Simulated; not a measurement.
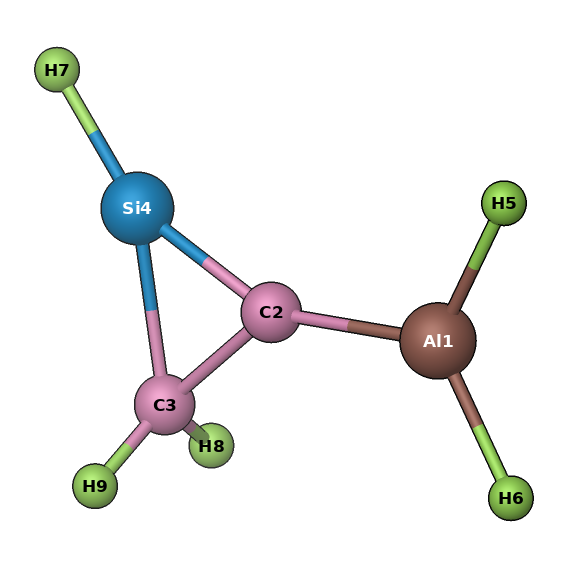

The atoms are numbered. The geometry was computed by an optimisation with PBE0-D4/def2-TZVP. No frequency run is at hand to confirm it as a minimum.

Which atoms are bonded, and how long are the bonds?

```json
{"bond": "Al1–C2", "length (Å)": "1.896"}
{"bond": "Al1–H5", "length (Å)": "1.588"}
{"bond": "Al1–H6", "length (Å)": "1.590"}
{"bond": "C2–C3", "length (Å)": "1.599"}
{"bond": "C2–Si4", "length (Å)": "1.685"}
{"bond": "C3–Si4", "length (Å)": "1.827"}
{"bond": "C3–H8", "length (Å)": "1.089"}
{"bond": "C3–H9", "length (Å)": "1.089"}
{"bond": "Si4–H7", "length (Å)": "1.477"}
```

Run time: the PBE0-D4/def2-TZVP run behind this (9 atoms in its input) took 28 s on 2 threads of AMD EPYC 7B13. The host was shared, so the time is rough. The program was a development build.
